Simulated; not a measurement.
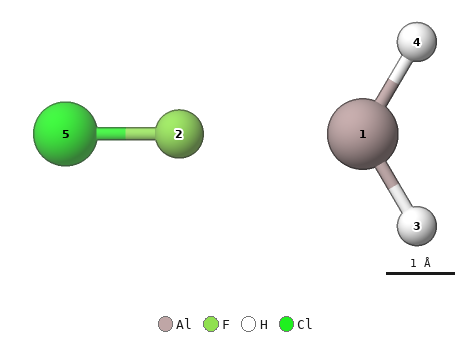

*The structure as given in the input (ball-and-stick view, seen on its broad side; atoms are numbered from 1 in the order of the input). Sticks mark near contacts.*

Bond lengths as drawn: Al–H 1.59 Å and Cl–F 1.70 Å.

## Run report: AlH₂ClF, molecular dynamics (part 1 of 4)

The run: molecular dynamics of AlH₂ClF, multiplicity 2. Method and program: UHF/def2-SVP.

It belongs to a series of runs on one base structure; here: dynamics from the highest image of the converged band. Figures and captions count atoms from 1; the log counts them from 0 in places.

The input
```yaml
crystal:
  periodic: [false, false, false]
  atoms:
    - { symbol: Al, position_ang: [1.0e-05, 0.0, -0.292452] }
    - { symbol: F, position_ang: [7.0e-06, 0.0, 2.457537] }
    - { symbol: H, position_ang: [1.369059, 0.0, -1.103434] }
    - { symbol: H, position_ang: [-1.369069, 0.0, -1.103407] }
    - { symbol: Cl, position_ang: [-7.0e-06, 0.0, 4.161757] }
magnetization:
  spin_polarized: true
  initial_magnetization: 1
basis:
  gaussian: { orbitals: def2-SVP }
hamiltonian:
  xc: hf
md:
  timestep: 0.5
  n_steps: 200
  ensemble: nve
  temperature: 100.0
  initial_velocities: maxwell_boltzmann
  seed: 2723
```

Command:
```bash
dft run input.yaml --threads 1 --pin off --max-ram 2048MiB --backend cpu --events-out ev --progress --plain --runs-dir out
```

What the program printed
```
Engine: dft, aarch64-unknown-linux-gnu
Functional definition: HF
  exchange = exact_x
  correlation = 0
592 factors; integrals over basis functions are off by at most 4.4e-4 eV
mean field evaluation 1: about -21808.1350 eV, gradient 1.7e1 eV
mean field evaluation 2: about -21808.2146 eV, gradient 1.7e1 eV
mean field evaluation 4: about -21810.3531 eV, gradient 3.2e0 eV
mean field evaluation 8: about -21811.1137 eV, gradient 7.8e-1 eV
mean field evaluation 16: about -21811.1472 eV, gradient 1.9e-4 eV
mean field evaluation 32: about -21803.2753 eV, gradient 1.6e1 eV
mean field evaluation 64: about -21805.1148 eV, gradient 7.8e0 eV
mean field -21811.14724456 eV, -801.5448771108 hartree, gradient 1.3e-5 eV, S^2 0.820750; 0 other end points of the search recorded, 0 dependent functions left out
the calculation of the forces begins
reference -21811.14724456 eV, -801.5448771108 hartree; 21, 20 occupied and 39, 40 virtual orbitals, 592 factors
md step     0: t =     0.00 fs  T =   100.0 K  F+E_penalty+E_count = -21811.14724456 eV  E_kin = 0.038778 eV  conserved = -21811.10846656 eV  (165 SCF iters)
these checks for a lower state are left out or cut short: starts, cluster_reference, orbital_swaps, neighbouring_geometries, increment
592 factors; integrals over basis functions are off by at most 4.4e-4 eV
mean field -21811.14699358 eV, -801.5448678875 hartree, gradient 2.3e-5 eV, S^2 0.821014; 0 other end points of the search recorded, 0 dependent functions left out
the calculation of the forces begins
reference -21811.14699358 eV, -801.5448678875 hartree; 21, 20 occupied and 39, 40 virtual orbitals, 592 factors
md step     1: t =     0.50 fs  T =    99.4 K  F+E_penalty+E_count = -21811.14699358 eV  E_kin = 0.038528 eV  conserved = -21811.10846520 eV  (64 SCF iters)
[... from here on the SCF iterations and repeated set-up lines of each step are left out, up to the last step ...]
md step     2: t =     1.00 fs  T =    97.4 K  F+E_penalty+E_count = -21811.14624531 eV  E_kin = 0.037784 eV  conserved = -21811.10846150 eV  (64 SCF iters)
md step     3: t =     1.50 fs  T =    94.4 K  F+E_penalty+E_count = -21811.14505807 eV  E_kin = 0.036602 eV  conserved = -21811.10845590 eV  (66 SCF iters)
md step     4: t =     2.00 fs  T =    90.4 K  F+E_penalty+E_count = -21811.14352044 eV  E_kin = 0.035071 eV  conserved = -21811.10844905 eV  (64 SCF iters)
md step     5: t =     2.50 fs  T =    85.9 K  F+E_penalty+E_count = -21811.14174076 eV  E_kin = 0.033299 eV  conserved = -21811.10844179 eV  (63 SCF iters)
md step     6: t =     3.00 fs  T =    81.0 K  F+E_penalty+E_count = -21811.13983419 eV  E_kin = 0.031399 eV  conserved = -21811.10843496 eV  (63 SCF iters)
md step     7: t =     3.50 fs  T =    76.0 K  F+E_penalty+E_count = -21811.13790918 eV  E_kin = 0.029480 eV  conserved = -21811.10842933 eV  (47 SCF iters)
md step     8: t =     4.00 fs  T =    71.3 K  F+E_penalty+E_count = -21811.13605556 eV  E_kin = 0.027630 eV  conserved = -21811.10842544 eV  (62 SCF iters)
md step     9: t =     4.50 fs  T =    66.8 K  F+E_penalty+E_count = -21811.13433593 eV  E_kin = 0.025912 eV  conserved = -21811.10842354 eV  (62 SCF iters)
md step    10: t =     5.00 fs  T =    62.8 K  F+E_penalty+E_count = -21811.13278171 eV  E_kin = 0.024358 eV  conserved = -21811.10842354 eV  (61 SCF iters)
md step    11: t =     5.50 fs  T =    59.2 K  F+E_penalty+E_count = -21811.13139441 eV  E_kin = 0.022969 eV  conserved = -21811.10842506 eV  (62 SCF iters)
md step    12: t =     6.00 fs  T =    56.0 K  F+E_penalty+E_count = -21811.13015156 eV  E_kin = 0.021724 eV  conserved = -21811.10842749 eV  (66 SCF iters)
md step    13: t =     6.50 fs  T =    53.1 K  F+E_penalty+E_count = -21811.12901626 eV  E_kin = 0.020586 eV  conserved = -21811.10843011 eV  (63 SCF iters)
md step    14: t =     7.00 fs  T =    50.3 K  F+E_penalty+E_count = -21811.12794837 eV  E_kin = 0.019516 eV  conserved = -21811.10843221 eV  (67 SCF iters)
md step    15: t =     7.50 fs  T =    47.7 K  F+E_penalty+E_count = -21811.12691564 eV  E_kin = 0.018482 eV  conserved = -21811.10843322 eV  (65 SCF iters)
md step    16: t =     8.00 fs  T =    45.1 K  F+E_penalty+E_count = -21811.12590274 eV  E_kin = 0.017470 eV  conserved = -21811.10843279 eV  (65 SCF iters)
md step    17: t =     8.50 fs  T =    42.5 K  F+E_penalty+E_count = -21811.12491710 eV  E_kin = 0.016486 eV  conserved = -21811.10843078 eV  (68 SCF iters)
md step    18: t =     9.00 fs  T =    40.1 K  F+E_penalty+E_count = -21811.12399075 eV  E_kin = 0.015563 eV  conserved = -21811.10842734 eV  (65 SCF iters)
md step    19: t =     9.50 fs  T =    38.1 K  F+E_penalty+E_count = -21811.12317825 eV  E_kin = 0.014755 eV  conserved = -21811.10842286 eV  (64 SCF iters)
md step    20: t =    10.00 fs  T =    36.4 K  F+E_penalty+E_count = -21811.12255095 eV  E_kin = 0.014133 eV  conserved = -21811.10841783 eV  (62 SCF iters)
md step    21: t =    10.50 fs  T =    35.5 K  F+E_penalty+E_count = -21811.12218896 eV  E_kin = 0.013776 eV  conserved = -21811.10841285 eV  (67 SCF iters)
md step    22: t =    11.00 fs  T =    35.5 K  F+E_penalty+E_count = -21811.12217162 eV  E_kin = 0.013763 eV  conserved = -21811.10840852 eV  (66 SCF iters)
md step    23: t =    11.50 fs  T =    36.5 K  F+E_penalty+E_count = -21811.12256789 eV  E_kin = 0.014163 eV  conserved = -21811.10840539 eV  (66 SCF iters)
md step    24: t =    12.00 fs  T =    38.7 K  F+E_penalty+E_count = -21811.12342772 eV  E_kin = 0.015024 eV  conserved = -21811.10840388 eV  (63 SCF iters)
md step    25: t =    12.50 fs  T =    42.2 K  F+E_penalty+E_count = -21811.12477527 eV  E_kin = 0.016371 eV  conserved = -21811.10840422 eV  (63 SCF iters)
md step    26: t =    13.00 fs  T =    46.9 K  F+E_penalty+E_count = -21811.12660484 eV  E_kin = 0.018198 eV  conserved = -21811.10840651 eV  (61 SCF iters)
md step    27: t =    13.50 fs  T =    52.8 K  F+E_penalty+E_count = -21811.12887974 eV  E_kin = 0.020469 eV  conserved = -21811.10841059 eV  (61 SCF iters)
md step    28: t =    14.00 fs  T =    59.6 K  F+E_penalty+E_count = -21811.13153443 eV  E_kin = 0.023118 eV  conserved = -21811.10841614 eV  (66 SCF iters)
md step    29: t =    14.50 fs  T =    67.2 K  F+E_penalty+E_count = -21811.13447952 eV  E_kin = 0.026057 eV  conserved = -21811.10842270 eV  (64 SCF iters)
md step    30: t =    15.00 fs  T =    75.2 K  F+E_penalty+E_count = -21811.13760950 eV  E_kin = 0.029180 eV  conserved = -21811.10842966 eV  (63 SCF iters)
md step    31: t =    15.50 fs  T =    83.5 K  F+E_penalty+E_count = -21811.14081225 eV  E_kin = 0.032376 eV  conserved = -21811.10843635 eV  (61 SCF iters)
md step    32: t =    16.00 fs  T =    91.6 K  F+E_penalty+E_count = -21811.14397952 eV  E_kin = 0.035537 eV  conserved = -21811.10844213 eV  (63 SCF iters)
md step    33: t =    16.50 fs  T =    99.5 K  F+E_penalty+E_count = -21811.14701732 eV  E_kin = 0.038571 eV  conserved = -21811.10844643 eV  (63 SCF iters)
md step    34: t =    17.00 fs  T =   106.8 K  F+E_penalty+E_count = -21811.14985491 eV  E_kin = 0.041406 eV  conserved = -21811.10844884 eV  (64 SCF iters)
md step    35: t =    17.50 fs  T =   113.5 K  F+E_penalty+E_count = -21811.15245138 eV  E_kin = 0.044002 eV  conserved = -21811.10844914 eV  (64 SCF iters)
md step    36: t =    18.00 fs  T =   119.5 K  F+E_penalty+E_count = -21811.15479883 eV  E_kin = 0.046351 eV  conserved = -21811.10844740 eV  (64 SCF iters)
md step    37: t =    18.50 fs  T =   125.0 K  F+E_penalty+E_count = -21811.15692160 eV  E_kin = 0.048478 eV  conserved = -21811.10844391 eV  (65 SCF iters)
md step    38: t =    19.00 fs  T =   130.1 K  F+E_penalty+E_count = -21811.15887153 eV  E_kin = 0.050432 eV  conserved = -21811.10843921 eV  (65 SCF iters)
md step    39: t =    19.50 fs  T =   134.8 K  F+E_penalty+E_count = -21811.16071966 eV  E_kin = 0.052286 eV  conserved = -21811.10843398 eV  (65 SCF iters)
md step    40: t =    20.00 fs  T =   139.6 K  F+E_penalty+E_count = -21811.16254573 eV  E_kin = 0.054117 eV  conserved = -21811.10842895 eV  (66 SCF iters)
md step    41: t =    20.50 fs  T =   144.4 K  F+E_penalty+E_count = -21811.16442680 eV  E_kin = 0.056002 eV  conserved = -21811.10842480 eV  (63 SCF iters)
md step    42: t =    21.00 fs  T =   149.6 K  F+E_penalty+E_count = -21811.16642684 eV  E_kin = 0.058005 eV  conserved = -21811.10842203 eV  (61 SCF iters)
md step    43: t =    21.50 fs  T =   155.2 K  F+E_penalty+E_count = -21811.16858896 eV  E_kin = 0.060168 eV  conserved = -21811.10842091 eV  (62 SCF iters)
md step    44: t =    22.00 fs  T =   161.2 K  F+E_penalty+E_count = -21811.17093140 eV  E_kin = 0.062510 eV  conserved = -21811.10842143 eV  (61 SCF iters)
md step    45: t =    22.50 fs  T =   167.7 K  F+E_penalty+E_count = -21811.17344789 eV  E_kin = 0.065025 eV  conserved = -21811.10842331 eV  (62 SCF iters)
md step    46: t =    23.00 fs  T =   174.5 K  F+E_penalty+E_count = -21811.17611210 eV  E_kin = 0.067686 eV  conserved = -21811.10842607 eV  (63 SCF iters)
md step    47: t =    23.50 fs  T =   181.7 K  F+E_penalty+E_count = -21811.17888521 eV  E_kin = 0.070456 eV  conserved = -21811.10842912 eV  (62 SCF iters)
md step    48: t =    24.00 fs  T =   189.0 K  F+E_penalty+E_count = -21811.18172533 eV  E_kin = 0.073293 eV  conserved = -21811.10843189 eV  (63 SCF iters)
md step    49: t =    24.50 fs  T =   196.4 K  F+E_penalty+E_count = -21811.18459673 eV  E_kin = 0.076163 eV  conserved = -21811.10843382 eV  (62 SCF iters)
md step    50: t =    25.00 fs  T =   203.8 K  F+E_penalty+E_count = -21811.18747797 eV  E_kin = 0.079043 eV  conserved = -21811.10843461 eV  (118 SCF iters)
md step    51: t =    25.50 fs  T =   211.3 K  F+E_penalty+E_count = -21811.19036704 eV  E_kin = 0.081933 eV  conserved = -21811.10843413 eV  (62 SCF iters)
md step    52: t =    26.00 fs  T =   218.8 K  F+E_penalty+E_count = -21811.19328338 eV  E_kin = 0.084851 eV  conserved = -21811.10843250 eV  (63 SCF iters)
md step    53: t =    26.50 fs  T =   226.5 K  F+E_penalty+E_count = -21811.19626627 eV  E_kin = 0.087836 eV  conserved = -21811.10842992 eV  (64 SCF iters)
md step    54: t =    27.00 fs  T =   234.5 K  F+E_penalty+E_count = -21811.19937065 eV  E_kin = 0.090944 eV  conserved = -21811.10842685 eV  (65 SCF iters)
md step    55: t =    27.50 fs  T =   243.0 K  F+E_penalty+E_count = -21811.20266016 eV  E_kin = 0.094236 eV  conserved = -21811.10842377 eV  (62 SCF iters)
md step    56: t =    28.00 fs  T =   252.1 K  F+E_penalty+E_count = -21811.20619919 eV  E_kin = 0.097778 eV  conserved = -21811.10842120 eV  (67 SCF iters)
md step    57: t =    28.50 fs  T =   262.1 K  F+E_penalty+E_count = -21811.21004460 eV  E_kin = 0.101625 eV  conserved = -21811.10841958 eV  (65 SCF iters)
md step    58: t =    29.00 fs  T =   272.9 K  F+E_penalty+E_count = -21811.21423812 eV  E_kin = 0.105819 eV  conserved = -21811.10841928 eV  (63 SCF iters)
md step    59: t =    29.50 fs  T =   284.6 K  F+E_penalty+E_count = -21811.21880034 eV  E_kin = 0.110380 eV  conserved = -21811.10842053 eV  (54 SCF iters)
md step    60: t =    30.00 fs  T =   297.3 K  F+E_penalty+E_count = -21811.22372679 eV  E_kin = 0.115303 eV  conserved = -21811.10842341 eV  (58 SCF iters)
md step    61: t =    30.50 fs  T =   310.9 K  F+E_penalty+E_count = -21811.22898654 eV  E_kin = 0.120559 eV  conserved = -21811.10842783 eV  (66 SCF iters)
md step    62: t =    31.00 fs  T =   325.2 K  F+E_penalty+E_count = -21811.23452357 eV  E_kin = 0.126090 eV  conserved = -21811.10843354 eV  (50 SCF iters)
md step    63: t =    31.50 fs  T =   339.9 K  F+E_penalty+E_count = -21811.24026064 eV  E_kin = 0.131821 eV  conserved = -21811.10844011 eV  (58 SCF iters)
md step    64: t =    32.00 fs  T =   355.0 K  F+E_penalty+E_count = -21811.24610558 eV  E_kin = 0.137658 eV  conserved = -21811.10844709 eV  (56 SCF iters)
md step    65: t =    32.50 fs  T =   370.1 K  F+E_penalty+E_count = -21811.25195912 eV  E_kin = 0.143505 eV  conserved = -21811.10845391 eV  (56 SCF iters)
md step    66: t =    33.00 fs  T =   384.9 K  F+E_penalty+E_count = -21811.25772384 eV  E_kin = 0.149264 eV  conserved = -21811.10845999 eV  (50 SCF iters)
md step    67: t =    33.50 fs  T =   399.3 K  F+E_penalty+E_count = -21811.26331321 eV  E_kin = 0.154848 eV  conserved = -21811.10846485 eV  (47 SCF iters)
md step    68: t =    34.00 fs  T =   413.1 K  F+E_penalty+E_count = -21811.26865953 eV  E_kin = 0.160191 eV  conserved = -21811.10846809 eV  (47 SCF iters)
md step    69: t =    34.50 fs  T =   426.1 K  F+E_penalty+E_count = -21811.27372006 eV  E_kin = 0.165251 eV  conserved = -21811.10846955 eV  (46 SCF iters)
md step    70: t =    35.00 fs  T =   438.4 K  F+E_penalty+E_count = -21811.27848010 eV  E_kin = 0.170011 eV  conserved = -21811.10846925 eV  (45 SCF iters)
md step    71: t =    35.50 fs  T =   450.0 K  F+E_penalty+E_count = -21811.28295273 eV  E_kin = 0.174485 eV  conserved = -21811.10846747 eV  (45 SCF iters)
md step    72: t =    36.00 fs  T =   460.9 K  F+E_penalty+E_count = -21811.28717485 eV  E_kin = 0.178710 eV  conserved = -21811.10846469 eV  (52 SCF iters)
md step    73: t =    36.50 fs  T =   471.2 K  F+E_penalty+E_count = -21811.29119990 eV  E_kin = 0.182738 eV  conserved = -21811.10846155 eV  (43 SCF iters)
md step    74: t =    37.00 fs  T =   481.3 K  F+E_penalty+E_count = -21811.29508821 eV  E_kin = 0.186629 eV  conserved = -21811.10845876 eV  (52 SCF iters)
md step    75: t =    37.50 fs  T =   491.1 K  F+E_penalty+E_count = -21811.29889635 eV  E_kin = 0.190439 eV  conserved = -21811.10845700 eV  (44 SCF iters)
md step    76: t =    38.00 fs  T =   500.8 K  F+E_penalty+E_count = -21811.30266700 eV  E_kin = 0.194210 eV  conserved = -21811.10845679 eV  (42 SCF iters)
md step    77: t =    38.50 fs  T =   510.5 K  F+E_penalty+E_count = -21811.30642124 eV  E_kin = 0.197963 eV  conserved = -21811.10845839 eV  (43 SCF iters)
md step    78: t =    39.00 fs  T =   520.1 K  F+E_penalty+E_count = -21811.31015423 eV  E_kin = 0.201692 eV  conserved = -21811.10846183 eV  (43 SCF iters)
md step    79: t =    39.50 fs  T =   529.6 K  F+E_penalty+E_count = -21811.31383531 eV  E_kin = 0.205369 eV  conserved = -21811.10846681 eV  (50 SCF iters)
md step    80: t =    40.00 fs  T =   538.8 K  F+E_penalty+E_count = -21811.31741239 eV  E_kin = 0.208940 eV  conserved = -21811.10847279 eV  (44 SCF iters)
md step    81: t =    40.50 fs  T =   547.6 K  F+E_penalty+E_count = -21811.32081989 eV  E_kin = 0.212341 eV  conserved = -21811.10847911 eV  (42 SCF iters)
md step    82: t =    41.00 fs  T =   555.7 K  F+E_penalty+E_count = -21811.32398893 eV  E_kin = 0.215504 eV  conserved = -21811.10848504 eV  (43 SCF iters)
md step    83: t =    41.50 fs  T =   563.1 K  F+E_penalty+E_count = -21811.32685819 eV  E_kin = 0.218368 eV  conserved = -21811.10848990 eV  (43 SCF iters)
md step    84: t =    42.00 fs  T =   569.6 K  F+E_penalty+E_count = -21811.32938362 eV  E_kin = 0.220890 eV  conserved = -21811.10849321 eV  (41 SCF iters)
md step    85: t =    42.50 fs  T =   575.2 K  F+E_penalty+E_count = -21811.33154579 eV  E_kin = 0.223051 eV  conserved = -21811.10849466 eV  (43 SCF iters)
md step    86: t =    43.00 fs  T =   579.9 K  F+E_penalty+E_count = -21811.33335385 eV  E_kin = 0.224860 eV  conserved = -21811.10849420 eV  (44 SCF iters)
md step    87: t =    43.50 fs  T =   583.7 K  F+E_penalty+E_count = -21811.33484580 eV  E_kin = 0.226354 eV  conserved = -21811.10849201 eV  (42 SCF iters)
md step    88: t =    44.00 fs  T =   586.9 K  F+E_penalty+E_count = -21811.33608526 eV  E_kin = 0.227597 eV  conserved = -21811.10848843 eV  (49 SCF iters)
md step    89: t =    44.50 fs  T =   589.7 K  F+E_penalty+E_count = -21811.33715535 eV  E_kin = 0.228671 eV  conserved = -21811.10848395 eV  (49 SCF iters)
md step    90: t =    45.00 fs  T =   592.3 K  F+E_penalty+E_count = -21811.33815056 eV  E_kin = 0.229671 eV  conserved = -21811.10847913 eV  (65 SCF iters)
md step    91: t =    45.50 fs  T =   594.9 K  F+E_penalty+E_count = -21811.33916773 eV  E_kin = 0.230693 eV  conserved = -21811.10847451 eV  (60 SCF iters)
md step    92: t =    46.00 fs  T =   597.8 K  F+E_penalty+E_count = -21811.34029714 eV  E_kin = 0.231827 eV  conserved = -21811.10847056 eV  (52 SCF iters)
md step    93: t =    46.50 fs  T =   601.2 K  F+E_penalty+E_count = -21811.34161458 eV  E_kin = 0.233147 eV  conserved = -21811.10846766 eV  (59 SCF iters)
md step    94: t =    47.00 fs  T =   605.3 K  F+E_penalty+E_count = -21811.34317532 eV  E_kin = 0.234709 eV  conserved = -21811.10846605 eV  (58 SCF iters)
md step    95: t =    47.50 fs  T =   610.0 K  F+E_penalty+E_count = -21811.34501023 eV  E_kin = 0.236544 eV  conserved = -21811.10846580 eV  (59 SCF iters)
md step    96: t =    48.00 fs  T =   615.4 K  F+E_penalty+E_count = -21811.34712476 eV  E_kin = 0.238658 eV  conserved = -21811.10846684 eV  (155 SCF iters)
md step    97: t =    48.50 fs  T =   621.6 K  F+E_penalty+E_count = -21811.34950027 eV  E_kin = 0.241031 eV  conserved = -21811.10846887 eV  (62 SCF iters)
md step    98: t =    49.00 fs  T =   628.3 K  F+E_penalty+E_count = -21811.35209823 eV  E_kin = 0.243627 eV  conserved = -21811.10847155 eV  (59 SCF iters)
md step    99: t =    49.50 fs  T =   635.4 K  F+E_penalty+E_count = -21811.35486612 eV  E_kin = 0.246392 eV  conserved = -21811.10847443 eV  (51 SCF iters)
md step   100: t =    50.00 fs  T =   642.8 K  F+E_penalty+E_count = -21811.35774494 eV  E_kin = 0.249268 eV  conserved = -21811.10847703 eV  (63 SCF iters)
md step   101: t =    50.50 fs  T =   650.4 K  F+E_penalty+E_count = -21811.36067716 eV  E_kin = 0.252198 eV  conserved = -21811.10847890 eV  (55 SCF iters)
md step   102: t =    51.00 fs  T =   657.9 K  F+E_penalty+E_count = -21811.36361419 eV  E_kin = 0.255135 eV  conserved = -21811.10847967 eV  (57 SCF iters)
md step   103: t =    51.50 fs  T =   665.4 K  F+E_penalty+E_count = -21811.36652249 eV  E_kin = 0.258043 eV  conserved = -21811.10847915 eV  (45 SCF iters)
md step   104: t =    52.00 fs  T =   672.8 K  F+E_penalty+E_count = -21811.36938704 eV  E_kin = 0.260910 eV  conserved = -21811.10847735 eV  (64 SCF iters)
md step   105: t =    52.50 fs  T =   680.1 K  F+E_penalty+E_count = -21811.37221188 eV  E_kin = 0.263737 eV  conserved = -21811.10847449 eV  (57 SCF iters)
md step   106: t =    53.00 fs  T =   687.4 K  F+E_penalty+E_count = -21811.37501706 eV  E_kin = 0.266546 eV  conserved = -21811.10847102 eV  (60 SCF iters)
md step   107: t =    53.50 fs  T =   694.6 K  F+E_penalty+E_count = -21811.37783250 eV  E_kin = 0.269365 eV  conserved = -21811.10846751 eV  (61 SCF iters)
md step   108: t =    54.00 fs  T =   702.0 K  F+E_penalty+E_count = -21811.38068946 eV  E_kin = 0.272225 eV  conserved = -21811.10846463 eV  (59 SCF iters)
md step   109: t =    54.50 fs  T =   709.5 K  F+E_penalty+E_count = -21811.38361086 eV  E_kin = 0.275148 eV  conserved = -21811.10846297 eV  (61 SCF iters)
```

Timing: the run behind this (5 atoms in its input) needed 2.3 min on one thread of Arm Neoverse V1, with a peak memory of 0.14 GiB. The host was shared, so the time is rough. The program was a development build.
